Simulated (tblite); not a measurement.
## C3H7BrSi: molecular dynamics (part 1 of 2)

The run: molecular dynamics of C3H7BrSi, SMILES Br[SiH]1CCC1. Method and program: GFN2-xTB Langevin dynamics, gas phase (tblite 0.8.0).

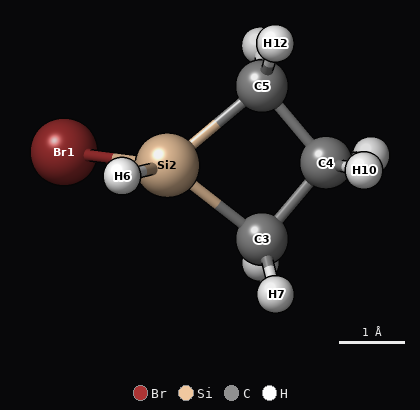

The starting structure (ball-and-stick view, seen on its broad side; atoms are numbered from 1 in the order of the input). Bond lengths as drawn: Br–Si 2.23 Å, C–C 1.54 Å, C–H 1.09 Å, C–Si 1.90 Å and H–Si 1.45 Å.

## The input
```
{"job": {"kind": "md", "xc": "GFN2-xTB", "basis": "xTB", "temperature": 300, "steps": 2000, "every": 50}, "charge": 0, "multiplicity": 1}
Br     2.991015     0.929396    -0.288016
Si     1.069510     0.349649     0.677082
C     -0.499207     1.086129    -0.112142
C     -1.041885    -0.334373    -0.379010
C      0.209908    -1.180002    -0.061139
H      1.303288     0.454095     2.108827
H     -1.146977     1.694110     0.514797
H     -0.323753     1.640688    -1.033124
H     -1.404992    -0.471005    -1.396490
H     -1.854742    -0.573894     0.305127
H      0.682724    -1.572981    -0.960046
H      0.016308    -2.022498     0.598107
```

The first line tells a small driver script what to run in tblite; the rest is the geometry in Å.

Run on 1 CPU thread, shared host.

Run as:
```bash
OMP_NUM_THREADS=1 python <driver script> task.json out
```

## The program's output
```
t/fs     T/K      E/eV
    0.0   261.5   -430.56616
   25.0   162.1   -430.28562
   50.0   340.3   -430.23468
   75.0   282.4   -430.21407
  100.0   301.4   -430.22938
  125.0   318.4   -430.31603
  150.0   303.6   -430.21586
  175.0   255.4   -430.22703
  200.0   334.7   -430.30434
  225.0   234.1   -430.24461
  250.0   223.5   -430.14280
  275.0   297.8   -430.21855
  300.0   338.5   -430.16954
  325.0   295.0   -429.93588
  350.0   395.2   -430.03448
  375.0   383.3   -430.19311
  400.0   416.0   -430.22563
  425.0   353.5   -430.12173
  450.0   523.9   -430.05835
  475.0   537.9   -430.09192
  500.0   538.3   -430.18012
  525.0   427.7   -430.08646
  550.0   309.4   -430.05127
  575.0   296.6   -430.11574
  600.0   244.3   -430.07219
  625.0   286.9   -430.18817
  650.0   306.6   -430.07801
  675.0   322.7   -430.05848
  700.0   188.8   -430.02808
  725.0   246.3   -430.28180
  750.0   201.8   -430.25287
  775.0   188.1   -430.25646
  800.0   210.5   -430.28275
  825.0   263.4   -430.29650
  850.0   229.7   -430.24608
  875.0   312.1   -430.26771
  900.0   230.3   -430.28983
  925.0   212.5   -430.24387
  950.0   184.8   -430.25904
  975.0   263.9   -430.24903
 1000.0   229.4   -430.10243
```

## Trajectory as extended XYZ (Å, eV, eV/Å), 38 of the 41 frames kept, from step=0 to step=40
```
12
Properties=species:S:1:pos:R:3:forces:R:3 step=0 time_fs=0.0 energy=-430.56616 temperature=261.5
Br    2.9910    0.9294   -0.2880    0.0013   0.0003  -0.0004
Si    1.0695    0.3496    0.6771   -0.0035   0.0070   0.0004
C    -0.4992    1.0861   -0.1121    0.0031  -0.0018   0.0036
C    -1.0419   -0.3344   -0.3790   -0.0001  -0.0017  -0.0028
C     0.2099   -1.1800   -0.0611    0.0045  -0.0015   0.0033
H     1.3033    0.4541    2.1088   -0.0005   0.0008  -0.0014
H    -1.1470    1.6941    0.5148    0.0047  -0.0011  -0.0064
H    -0.3238    1.6407   -1.0331   -0.0017  -0.0026   0.0076
H    -1.4050   -0.4710   -1.3965   -0.0003   0.0006   0.0012
H    -1.8547   -0.5739    0.3051   -0.0038   0.0012  -0.0009
H     0.6827   -1.5730   -0.9600   -0.0035  -0.0003  -0.0025
H     0.0163   -2.0225    0.5981    0.0000  -0.0010  -0.0015
12
Properties=species:S:1:pos:R:3:forces:R:3 step=1 time_fs=25.0 energy=-430.28562 temperature=162.1
Br    2.9981    0.9537   -0.2812   -0.3731  -0.1463   0.1057
Si    1.0295    0.3254    0.6615    1.0461   0.6881  -0.2281
C    -0.5156    1.1124   -0.1239    0.5299  -0.4877   0.6932
C    -1.0667   -0.3085   -0.3596   -1.7619  -0.3371  -0.0574
C     0.1455   -1.1785   -0.0050    0.1986  -0.1928  -0.4048
H     1.3836    0.3014    2.0538   -0.0415   0.1435   0.4334
H    -1.0252    1.8063    0.5426   -0.4779  -0.2847  -0.2425
H    -0.3335    1.5891   -1.0500    0.2127   0.6851  -0.8456
H    -1.5491   -0.4789   -1.4053    0.8643   0.2524   1.7861
H    -1.8122   -0.5206    0.4383   -0.0381   0.1399  -0.7953
H     0.6280   -1.5932   -0.8811   -0.0316  -0.3551  -0.0740
H    -0.0355   -1.9531    0.7395   -0.1275  -0.1051  -0.3706
12
Properties=species:S:1:pos:R:3:forces:R:3 step=2 time_fs=50.0 energy=-430.23468 temperature=340.3
Br    2.9687    0.9432   -0.2705    0.6270   0.1407  -0.2253
Si    1.0820    0.4516    0.6935   -2.1960  -1.2288  -0.8101
C    -0.5419    1.1490   -0.0957    1.0233   1.4618   0.3047
C    -1.1697   -0.2302   -0.2177   -1.1185   0.0602  -0.2347
C     0.0369   -1.1148   -0.0131    1.6726   0.5995   0.3424
H     1.1075    0.6378    2.1134    0.3106   0.0088   0.4607
H    -1.0042    1.9567    0.5445   -0.0703  -1.0289  -0.8673
H    -0.3239    1.5827   -1.0849   -0.2947   0.0119   0.3358
H    -1.6252   -0.4207   -1.2275    0.0511   0.2830   1.0341
H    -1.9111   -0.3634    0.5870    0.0936  -0.1048  -0.4745
H     0.4360   -1.3962   -0.9997   -0.0151  -0.2948   0.5088
H    -0.0659   -1.9754    0.6514   -0.0834   0.0914  -0.3748
12
Properties=species:S:1:pos:R:3:forces:R:3 step=3 time_fs=75.0 energy=-430.21407 temperature=282.4
Br    2.9538    0.9355   -0.2924   -0.6489  -0.0423   0.2885
Si    0.9185    0.5307    0.7198    1.4119   1.2285  -0.2585
C    -0.6617    1.3071   -0.0622    0.9293   0.9730  -0.1681
C    -1.2265   -0.1112   -0.0761    1.2808   0.3291   0.0206
C     0.0498   -0.9687    0.0357   -0.0618   0.7671   0.4410
H     1.2814    0.6103    2.1314   -0.1714   0.0619  -0.0721
H    -1.2152    2.0517    0.5349    0.1141  -0.4460  -0.2723
H    -0.4902    1.7727   -1.0641   -0.1517  -0.5097   0.6650
H    -1.7786   -0.3561   -0.9143   -1.2479  -0.3837  -1.7334
H    -1.8209   -0.1675    0.7764   -1.0817  -0.6085   1.4596
H     0.4271   -1.2583   -0.9257   -0.0106  -0.4972  -0.2721
H     0.0410   -1.7501    0.7631   -0.3622  -0.8723  -0.0982
12
Properties=species:S:1:pos:R:3:forces:R:3 step=4 time_fs=100.0 energy=-430.22938 temperature=301.4
Br    2.8769    0.9400   -0.3111    0.5604   0.1856  -0.3284
Si    0.9561    0.6760    0.6765   -1.0533  -0.7657   1.4113
C    -0.6984    1.3257    0.0559    1.1595   0.9582  -2.4630
C    -1.3310   -0.0276   -0.0442    0.7952  -0.7944  -0.7655
C    -0.0509   -0.8895    0.0831    0.5612   0.8420   0.8063
H     1.1152    0.9758    2.1408    0.1434  -0.2192  -0.7040
H    -1.2109    1.9984    0.6519   -0.9628   1.3502   1.1027
H    -0.5901    1.8047   -0.9554   -0.1739  -0.2616   0.6914
H    -1.8955   -0.2058   -0.9593    0.0291  -0.0157  -0.0046
H    -1.9767   -0.1415    0.7876   -0.6161  -0.5241   0.7788
H     0.4271   -1.1567   -0.8510   -0.4811  -0.5079  -0.2748
H    -0.1374   -1.7234    0.7685    0.0382  -0.2474  -0.2502
12
Properties=species:S:1:pos:R:3:forces:R:3 step=5 time_fs=125.0 energy=-430.31603 temperature=318.4
Br    2.8000    0.9498   -0.3536   -0.1124   0.1212  -0.0345
Si    0.8580    0.7111    0.7307    0.0756   0.2873  -0.8181
C    -0.7786    1.4666    0.0537    0.6261   0.4124   0.3304
C    -1.3500    0.0563    0.0503   -2.0188  -0.3125  -1.9533
C    -0.1060   -0.8096    0.1728    0.1077  -0.2091   0.8209
H     1.2440    0.7599    2.0891    0.1724   0.2029   0.9625
H    -1.3636    2.1798    0.6303    0.1947   0.0255   0.1457
H    -0.6819    1.8894   -0.9534    0.0296  -0.1628   0.1808
H    -1.8542   -0.0778   -0.9819    0.2509  -0.2407   1.6256
H    -2.1074   -0.1076    0.8695    0.8251   0.0812  -0.9056
H     0.2627   -1.2717   -0.7319   -0.2333  -0.0532  -0.2576
H    -0.2289   -1.5856    0.9253    0.0824  -0.1520  -0.0967
12
Properties=species:S:1:pos:R:3:forces:R:3 step=6 time_fs=150.0 energy=-430.21586 temperature=303.6
Br    2.7448    0.9499   -0.4132   -0.4981  -0.0090   0.3966
Si    0.8158    0.7490    0.7905    0.7430  -0.6527  -0.1879
C    -0.7298    1.4725    0.0269   -1.6220   0.7899   2.9612
C    -1.4545    0.0655    0.1286    0.1230   1.1919  -0.8243
C    -0.2085   -0.8179    0.2979    0.0374   0.2844   0.9840
H     1.0776    1.1283    2.1814    0.1403  -0.1715  -0.2059
H    -1.2362    2.2687    0.7354    0.7146  -1.3553  -1.2270
H    -0.5973    1.9937   -0.8732   -0.2588   0.0702  -1.4355
H    -1.9854   -0.1733   -0.8040   -0.1073   0.0741   0.4219
H    -2.1585    0.0785    0.9887    0.5980  -0.2137  -0.6342
H     0.0838   -1.2827   -0.6334    0.1031  -0.0326  -0.1420
H    -0.3241   -1.6019    1.0483    0.0269   0.0244  -0.1070
12
Properties=species:S:1:pos:R:3:forces:R:3 step=8 time_fs=200.0 energy=-430.30434 temperature=334.7
Br    2.6116    0.9706   -0.4532   -0.1195  -0.0084   0.0090
Si    0.7904    0.7509    0.8267    1.0728  -0.0182  -0.6509
C    -0.8068    1.5206    0.1970    0.7346  -0.8745  -0.6025
C    -1.4280    0.1212    0.3294   -1.4869   0.1605  -0.7735
C    -0.2342   -0.8042    0.6291   -1.0251   0.1902  -0.2495
H     1.2774    0.8864    2.1531    0.2475   0.3400   0.7954
H    -1.2364    2.2105    0.8456   -0.7432   1.2207   1.1218
H    -0.8797    1.9471   -0.8032    0.2705  -0.1953  -0.0123
H    -1.9966   -0.0752   -0.5945    0.2901  -0.4627   0.2315
H    -2.1719    0.1089    1.1307    0.1544  -0.0666   0.0581
H    -0.0705   -1.5224   -0.1493    0.3666  -0.0913  -0.5910
H    -0.4667   -1.3961    1.4918    0.2384  -0.1944   0.6638
12
Properties=species:S:1:pos:R:3:forces:R:3 step=9 time_fs=225.0 energy=-430.24461 temperature=234.1
Br    2.5872    1.0066   -0.4918   -0.2962  -0.1792   0.1090
Si    0.8442    0.6910    0.9053    0.1228   0.2716  -0.5421
C    -0.7994    1.4180    0.3462   -1.1650   0.7230  -1.6485
C    -1.5229    0.0444    0.3860   -1.4016   1.7251   0.6510
C    -0.3354   -0.7803    0.7173    0.7402  -2.3256  -0.0536
H     1.3713    1.2405    2.1213    0.1527  -0.1136   0.5062
H    -1.3230    2.1930    0.9190    0.3647  -0.0726  -0.2368
H    -0.7978    1.7204   -0.7468    0.1474   0.1773   1.2032
H    -2.0358   -0.1443   -0.5570    0.2081  -0.3206   0.0427
H    -2.3243    0.0498    1.1754    0.7463  -0.1573  -0.5292
H    -0.1751   -1.5765   -0.0271    0.3949   0.3809  -0.0256
H    -0.4660   -1.3505    1.6253   -0.0143  -0.1091   0.5236
12
Properties=species:S:1:pos:R:3:forces:R:3 step=10 time_fs=250.0 energy=-430.14280 temperature=223.5
Br    2.5978    1.0669   -0.4936   -0.3840  -0.1375   0.1815
Si    0.8548    0.6815    0.8953    0.0914  -0.6808   0.8104
C    -0.8329    1.4248    0.4105   -1.1159  -0.0714   0.5575
C    -1.5392   -0.0143    0.4408    1.6001   1.4452   1.8825
C    -0.3021   -0.9084    0.8298    0.2486   0.5329  -1.7386
H     1.5188    0.8393    2.2820   -0.5591   0.0492  -1.0909
H    -1.2370    2.0924    1.2392    0.4090  -0.7279  -1.0146
H    -1.0339    1.9518   -0.5412    0.4585  -0.2501   0.5110
H    -2.0568   -0.1934   -0.4629   -0.0871  -0.5882  -0.8585
H    -2.2522    0.0108    1.2461   -0.4151  -0.1994   0.3087
H    -0.1232   -1.5821   -0.0345    0.2180   0.2574   0.5273
H    -0.3121   -1.5441    1.7150   -0.4645   0.3706  -0.0763
12
Properties=species:S:1:pos:R:3:forces:R:3 step=11 time_fs=275.0 energy=-430.21855 temperature=297.8
Br    2.5610    1.1312   -0.4730   -0.2776  -0.1101   0.1515
Si    0.8640    0.6303    0.9066   -0.4391   0.8964   0.1691
C    -0.8897    1.3854    0.5776    0.1739  -0.6771   0.2545
C    -1.4973   -0.0492    0.5474    1.4452   0.4023   0.9124
C    -0.1854   -0.9355    0.7423   -0.9420   0.6050  -0.2300
H     1.3130    0.9373    2.2651    0.2031  -0.0931  -0.1304
H    -1.4372    2.0877    1.2101    0.5001  -0.2236   0.3500
H    -0.9885    1.7989   -0.3978    0.1541   0.4300  -0.9089
H    -2.0190   -0.1324   -0.3773   -0.1710  -0.8024  -0.6249
H    -2.1861   -0.1808    1.3514   -0.4550  -0.2341   0.5599
H    -0.1175   -1.6030   -0.1082    0.4251  -0.1838   0.1632
H    -0.0872   -1.4800    1.6991   -0.6168  -0.0095  -0.6664
12
Properties=species:S:1:pos:R:3:forces:R:3 step=12 time_fs=300.0 energy=-430.16954 temperature=338.5
Br    2.4999    1.1717   -0.4803   -0.2442  -0.0840   0.0123
Si    0.8691    0.6583    0.9978    0.4705  -1.4908  -1.5550
C    -0.8322    1.2464    0.5955   -0.7949   0.6656   0.1166
C    -1.4414   -0.1537    0.6223   -0.8432   0.1528   0.3377
C    -0.1545   -0.9715    0.6278    0.4941   0.7081  -1.0972
H     1.6044    0.8423    2.1676    0.4946   0.2322   1.4223
H    -1.1691    1.8796    1.3800   -0.7023   0.5566   0.8235
H    -1.0456    1.8067   -0.2877    0.1297   0.1838  -0.8327
H    -2.2072   -0.3012   -0.1813    0.8389  -0.1990   0.5686
H    -1.9173   -0.3504    1.5958   -0.2507   0.2797  -0.3561
H     0.0829   -1.2505   -0.4189   -0.0154  -0.5027   0.7277
H    -0.2224   -1.7832    1.3273    0.4229  -0.5022  -0.1676
12
Properties=species:S:1:pos:R:3:forces:R:3 step=13 time_fs=325.0 energy=-429.93588 temperature=295.0
Br    2.4308    1.2029   -0.4902   -0.2923  -0.0017   0.5623
Si    0.8636    0.6391    1.0665   -0.7103   1.5560  -0.5939
C    -1.0169    1.2443    0.6063    1.6428  -0.7069  -0.5642
C    -1.3678   -0.2825    0.7145   -0.4958   0.7026  -0.9263
C     0.0359   -0.9091    0.4783   -1.1837   0.3431  -0.8800
H     1.2881    0.7488    2.4472    0.2145   0.0960  -0.0116
H    -1.5861    2.0788    1.0330    0.1160  -0.7894   0.4620
H    -1.0114    1.4707   -0.4881    0.1015  -0.1529   0.6379
H    -2.1184   -0.5127   -0.0769    0.3599  -0.2400   0.7565
H    -1.6860   -0.6651    1.6997   -0.2709   0.7156  -0.4808
H     0.2675   -1.1622   -0.5733   -0.2978  -0.0389   0.5933
H     0.0069   -1.7472    1.1036    0.8162  -1.4835   0.4446
12
Properties=species:S:1:pos:R:3:forces:R:3 step=14 time_fs=350.0 energy=-430.03448 temperature=395.2
Br    2.3550    1.2525   -0.4451    0.1794   0.3085  -0.0458
Si    0.8206    0.7475    1.0796    0.8391  -1.7845   0.0253
C    -0.9517    1.0796    0.6552   -2.4765   1.8818   0.8248
C    -1.3535   -0.4355    0.7097    1.3501   0.9360   0.3425
C     0.0734   -0.9915    0.4135   -0.5501   0.7715   1.0130
H     1.4522    0.9914    2.4191   -0.4192  -0.1394  -0.7331
H    -1.5398    1.7115    1.4362    0.8141  -0.9146  -1.1197
H    -1.1282    1.6660   -0.3151    0.1342  -1.2549   1.0752
H    -2.0964   -0.6851    0.0123   -0.8126  -0.3664  -1.2396
H    -1.7661   -0.7628    1.6738    0.5042   0.4171   0.0184
H     0.1621   -1.0566   -0.6595    0.3354   0.0072  -0.3265
H     0.2755   -1.9772    0.8259    0.1020   0.1378   0.1654
12
Properties=species:S:1:pos:R:3:forces:R:3 step=15 time_fs=375.0 energy=-430.19311 temperature=383.3
Br    2.3003    1.3331   -0.4171    0.2016   0.3388  -0.1555
Si    0.8047    0.6935    1.0766   -0.1059   1.6386   0.8101
C    -1.0809    1.0428    0.7976    0.1119  -0.2173   0.4072
C    -1.2917   -0.4829    0.7020    0.9979   0.3375  -0.8548
C     0.1809   -0.9346    0.5416   -0.6988  -2.1805   0.6856
H     1.3204    1.0396    2.3908    0.1233  -0.0955   0.0014
H    -1.8108    1.3996    1.5276    0.6083   0.5027   0.1307
H    -1.1860    1.6629   -0.0776   -0.4022  -0.2342  -0.6054
H    -1.9549   -0.8714   -0.0455   -0.2602   0.0597  -0.6788
H    -1.6813   -0.7867    1.6284   -0.3996  -0.5708   1.3063
H     0.3848   -1.2036   -0.4722    0.2251  -0.0918  -0.7054
H     0.4774   -1.8232    1.1495   -0.4015   0.5129  -0.3413
12
Properties=species:S:1:pos:R:3:forces:R:3 step=16 time_fs=400.0 energy=-430.22563 temperature=416.0
Br    2.3174    1.4118   -0.3880   -0.2215   0.0401   0.3230
Si    0.8020    0.6882    1.1043    1.2452  -0.5067  -0.3615
C    -1.0140    0.9604    0.8549   -0.1637  -0.7186  -1.1261
C    -1.2190   -0.5752    0.7921   -1.3653  -0.1590  -1.0813
C     0.2284   -1.0691    0.6671   -0.3024  -0.9654  -0.2189
H     1.1759    0.8582    2.4895    0.3551   0.1840   0.1556
H    -1.4693    1.4142    1.6648   -1.0296   0.8712   1.5988
H    -1.3930    1.4585   -0.0410    0.2290  -0.1076   0.0627
H    -1.7779   -0.7476   -0.1492    0.1448  -0.3392   0.3920
H    -1.8351   -1.0691    1.5852    0.7631   0.7406  -0.3139
H     0.4225   -1.4348   -0.3653    0.0606   0.4454   0.5544
H     0.3966   -1.9534    1.2999    0.2846   0.5152   0.0152
12
Properties=species:S:1:pos:R:3:forces:R:3 step=17 time_fs=425.0 energy=-430.12173 temperature=353.5
Br    2.3334    1.4482   -0.3094    0.2169   0.0849  -0.6742
Si    0.8905    0.6129    1.1266   -2.1519  -0.0046   0.3055
C    -1.1324    0.8289    0.8576    1.3232  -0.6835   0.0189
C    -1.3061   -0.7114    0.7722   -0.3450  -0.2494  -0.7657
C     0.1779   -1.1391    0.7757    0.0951  -0.6879  -0.3118
H     1.5435    1.2061    2.2992   -0.3447  -0.4168   0.1486
H    -1.7008    1.2136    1.6915   -0.0168   0.5324  -0.1454
H    -1.3595    1.3071   -0.1058   -0.1501   0.0078   0.5958
H    -1.9016   -1.0029   -0.1663    0.9550   0.2187   1.2581
H    -1.7947   -1.2090    1.6453    0.0906   0.8135  -0.6302
H     0.4942   -1.5861   -0.1783    0.0084   0.2400   0.1599
H     0.3264   -1.9237    1.5199    0.3192   0.1448   0.0404
12
Properties=species:S:1:pos:R:3:forces:R:3 step=18 time_fs=450.0 energy=-430.05835 temperature=523.9
Br    2.3370    1.4640   -0.2377   -0.5020  -0.2574   0.4650
Si    0.7611    0.5524    1.1345    2.5897   0.5586   1.1315
C    -1.0279    0.8329    0.8166   -0.9024  -0.8158   0.8979
C    -1.1900   -0.7384    0.7450    0.8766   0.2902  -0.0034
C     0.3092   -1.2425    0.9115   -1.3359   0.0357  -0.4273
H     1.1152    0.7069    2.6089    0.0605   0.2178  -0.9241
H    -1.5068    1.1414    1.8011    0.1265   0.3253  -1.7618
H    -1.2825    1.3733   -0.1035   -0.4627  -0.1381   0.7494
H    -1.6011   -1.0602   -0.2032   -0.1958  -0.1021   0.0378
H    -1.7768   -1.0711    1.5839   -0.3759  -0.2360  -0.0059
H     0.6021   -1.8304    0.0633    0.2882   0.0755  -0.5967
H     0.4794   -1.9014    1.7482   -0.1668   0.0464   0.4376
12
Properties=species:S:1:pos:R:3:forces:R:3 step=19 time_fs=475.0 energy=-430.09192 temperature=537.9
Br    2.3204    1.4687   -0.1336    0.8644   0.4637  -1.2303
Si    0.8888    0.5687    1.1981   -1.9057  -1.5518  -0.2966
C    -0.9762    0.6589    0.7193    0.3594  -0.9588   1.4503
C    -1.1840   -0.8768    0.7079    2.7440   0.7974   2.4317
C     0.3237   -1.2703    1.0256    0.2989  -0.5869  -0.6586
H     1.4434    1.0640    2.3842    0.1936   0.3045   1.4318
H    -1.6250    1.0841    1.4677   -0.1742   0.6136  -0.1195
H    -1.1360    1.0154   -0.2435   -0.5118   1.0937  -1.3976
H    -1.4989   -1.2066   -0.2152   -0.6887  -0.9242  -1.7035
H    -1.8029   -1.2069    1.5240   -0.4242  -0.1435   0.0632
H     0.7637   -1.8517    0.1996   -0.0655   0.4726  -0.1657
H     0.5681   -1.9457    1.8583   -0.6902   0.4197   0.1947
```

The tblite run behind this (12 atoms in its input) took 5.9 s of wall time on one thread of AMD EPYC 9R45, with a peak memory of 0.18 GiB. The machine was shared, so the time is rough.
